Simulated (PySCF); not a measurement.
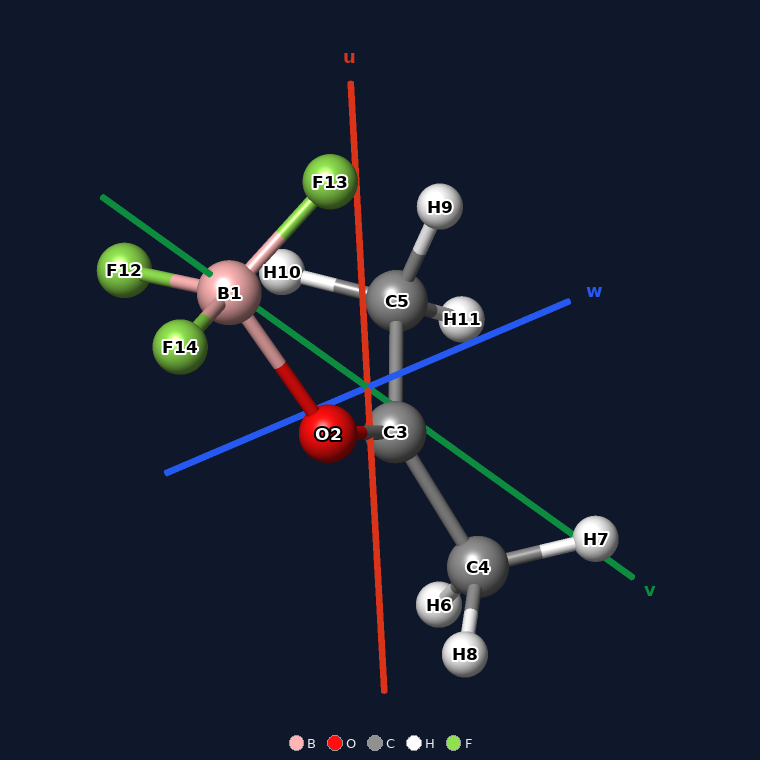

The lines u, v and w are the principal axes of the static dipole polarisability. The geometry was computed by an optimisation with PBE0-D3(BJ)/def2-SVP. No frequency run is at hand to confirm it as a minimum. Computed with CAM-B3LYP/def2-SVPD (PySCF 2.14.0).

> Along which axis is the molecule most polarisable, and along which least?

Most along v (close to the long direction C4···F14), least along w.

> Give the three principal values.

u 55.6, v 65.7, w 46.2 bohr³; mean 55.8, anisotropy 16.9 bohr³.

Timing: the TDDFT CAM-B3LYP/def2-SVPD run behind this (14 atoms in its input) needed 2.3 min of wall time on one thread of Intel Xeon at 2.5 GHz, with a peak memory of 1 GiB. The host was shared with other jobs, which can slow a run.
